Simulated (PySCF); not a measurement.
Geometry relaxation, with input and output: AlH3Br (charge −1)

AlH3Br, charge −1, computed with PBE0-D3(BJ)/def2-TZVPD geometry optimisation, gas phase (PySCF 2.14.0).

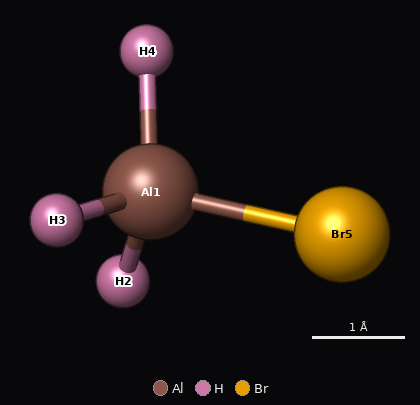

**Figure 1.** The starting structure (ball-and-stick view, seen at a tilt; atoms are numbered from 1 in the order of the input). Sticks mark near contacts. Bond lengths as drawn: Al–Br 2.27 Å and Al–H 1.59 to 1.63 Å.

### The input
```
{"job": {"xc": "PBE0", "basis": "def2-TZVPD", "d3": "d3bj", "grid": 2, "kind": "geom", "shake": 0.01}, "charge": -1, "multiplicity": 1, "parts": [{"atoms": "0-3", "charge": 0, "multiplicity": 1}, {"atoms": "4-4", "charge": -1, "multiplicity": 1}]}
Al     0.375749    -0.191866     0.255243
H     -1.155235     0.173461     0.686456
H      1.196497     1.155486    -0.037662
H      0.433923    -1.180568    -0.992723
Br     1.339750    -1.249092     2.022197
```

The first line tells a small driver script what to run in PySCF; the rest is the geometry in Å.

Launched with:
```bash
OMP_NUM_THREADS=1 python <driver script> task.json out
```

### Log
```
step   0  E = -2818.08948236  max force = 0.022008
step   1  E = -2818.09311817  max force = 0.008662
step   2  E = -2818.09344837  max force = 0.004128
step   3  E = -2818.09356129  max force = 0.000676
step   4  E = -2818.09356574  max force = 0.000147
optimisation converged
```

### Trajectory as extended XYZ (Å, eV, eV/Å), 5 frames, from step=0 to step=4
```
5
Properties=species:S:1:pos:R:3:forces:R:3 step=0 energy=-76684.12074
Al    0.3757   -0.1919    0.2552   -0.7820   0.7387  -0.7247
H    -1.1552    0.1735    0.6865   -0.0280  -0.0347  -0.0240
H     1.1965    1.1555   -0.0377    0.1864   0.2478  -0.0497
H     0.4339   -1.1806   -0.9927   -0.0138  -0.2751  -0.3333
Br    1.3397   -1.2491    2.0222    0.6374  -0.6767   1.1317
5
Properties=species:S:1:pos:R:3:forces:R:3 step=1 energy=-76684.21968
Al    0.2704   -0.1083    0.1728   -0.0882   0.2049  -0.4454
H    -1.2588    0.2282    0.5968   -0.0362  -0.0019   0.0270
H     1.1300    1.2552   -0.1080   -0.0473  -0.0922   0.0188
H     0.3312   -1.1386   -1.0984    0.0027   0.0708   0.0947
Br    1.2930   -1.2073    2.0089    0.1689  -0.1816   0.3049
5
Properties=species:S:1:pos:R:3:forces:R:3 step=2 energy=-76684.22866
Al    0.2688   -0.1047    0.1654   -0.0871   0.1131  -0.2123
H    -1.2629    0.2292    0.5960    0.0057  -0.0112   0.0195
H     1.1258    1.2509   -0.1133   -0.0049  -0.0256   0.0152
H     0.3308   -1.1309   -1.0972    0.0053   0.0093   0.0332
Br    1.3034   -1.2153    2.0213    0.0810  -0.0856   0.1444
5
Properties=species:S:1:pos:R:3:forces:R:3 step=3 energy=-76684.23174
Al    0.2646   -0.0994    0.1559   -0.0348   0.0218  -0.0214
H    -1.2645    0.2270    0.6004    0.0110  -0.0065   0.0066
H     1.1236    1.2510   -0.1161    0.0083   0.0077   0.0039
H     0.3297   -1.1291   -1.0973    0.0026  -0.0131  -0.0051
Br    1.3124   -1.2203    2.0293    0.0129  -0.0100   0.0160
5
Properties=species:S:1:pos:R:3:forces:R:3 step=4 energy=-76684.23186
Al    0.2628   -0.0980    0.1537   -0.0076   0.0025   0.0018
H    -1.2644    0.2251    0.6040    0.0035  -0.0024   0.0030
H     1.1228    1.2526   -0.1163    0.0013   0.0030   0.0002
H     0.3286   -1.1304   -1.0979   -0.0001  -0.0038  -0.0024
Br    1.3159   -1.2202    2.0286    0.0029   0.0008  -0.0026
```

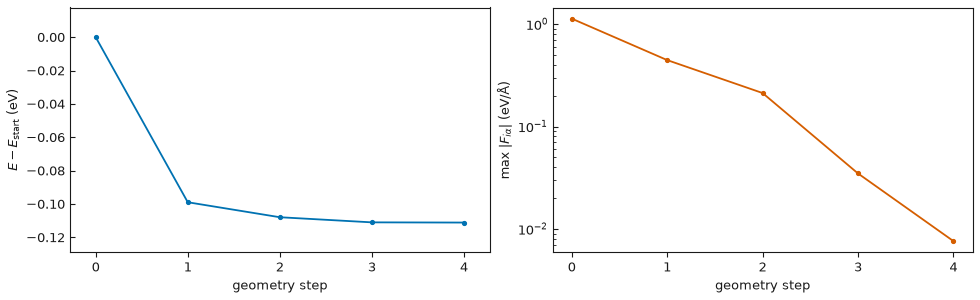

**Figure 2.** Progress of the relaxation, step by step (steps are counted from 0).

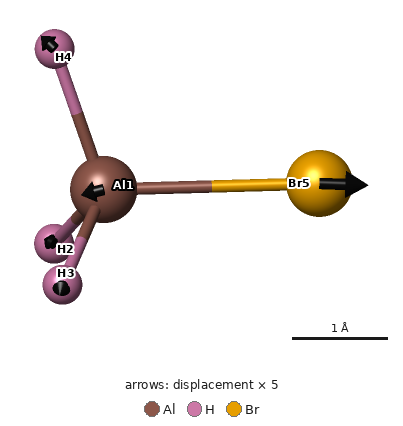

**Figure 3.** The starting structure with the displacements as black arrows, magnified 5 times (ball-and-stick view, seen at a tilt). The two geometries are laid on each other by the best rigid fit. Br5 moves most after the best rigid fit: 0.10 Å. Largest moves by element: Br 0.10 Å, Al 0.05 Å, H 0.04 Å. Distances before and after: Al1–Br5 2.274 → 2.426 Å, Al1–H4 1.593 → 1.624 Å, Al1–H3 1.605 → 1.624 Å, Al1–H2 1.632 → 1.625 Å. Among the angles that change: H2–Al1–H3 109.9° → 112.2°. The energy falls by 0.111 eV in 4 geometry steps. Largest force component: 1.1 eV/Å at the start, 0.0076 eV/Å at the end. (Atoms are counted from 1 in the order of the input.)

### Summary

```tsv
quantity	value
outcome	converged
total energy	−2818.093566 hartree
point group	C3v
hardware	1 CPU thread, shared host
wall time	32 s
peak memory	0.48 GiB
```

Hardware used: one thread of Arm Neoverse N1. The machine was shared with other jobs.
